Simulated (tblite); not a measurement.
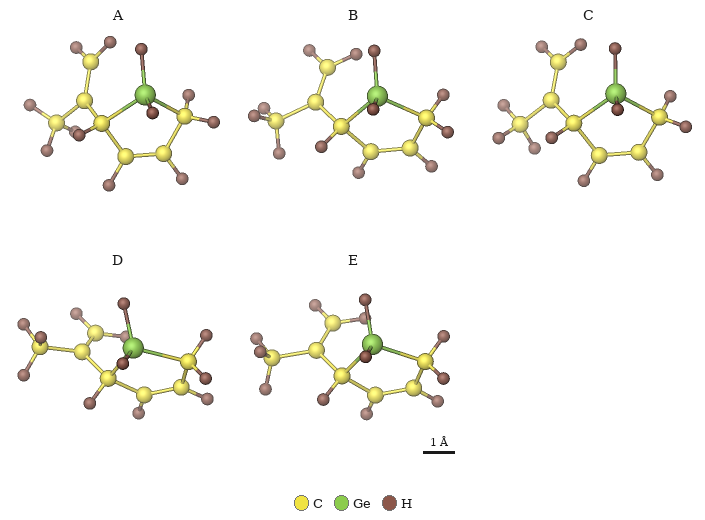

5 geometries from one relaxation of C7H12Ge, in shuffled order. A ball-and-stick model, seen at a tilt.

All numbers below come from GFN2-xTB geometry optimisation, gas phase in tblite 0.8.0. 

Question: Order the frames from highest to lowest energy.

Answer: A, C, B, E, D. They are steps 0, 63, 91, 125, 181, at +0.746 eV, +0.131 eV, +0.081 eV, +0.035 eV relative to the last. After 181 geometry steps the energy has fallen by 0.746 eV. The atom that moves furthest after the best rigid fit is an H atom (2.69 Å). Largest moves by element: H 2.69 Å, C 1.44 Å, Ge 0.48 Å. Among the contacts that change: C–H 1.139 → 1.082 Å, C–C 1.272 → 1.322 Å, C–Ge 1.962 → 2.006 Å, Ge–H 1.547 → 1.511 Å. Bond angles that change, for instance: H–Ge–H 114.1° → 106.7°, C–C–C 115.8° → 122.6°, C–C–C 107.6° → 113.9°. Among other motions, torsion angles change about C–C by about 100°, C–C by about 35°, C–Ge by about 30°.

Time and hardware: the GFN2-xTB geometry optimisation behind this (20 atoms in its input) needed 2.5 s of wall time on one thread of Arm Neoverse N1, with a peak memory of 0.18 GiB. The host was shared, so the time is rough.
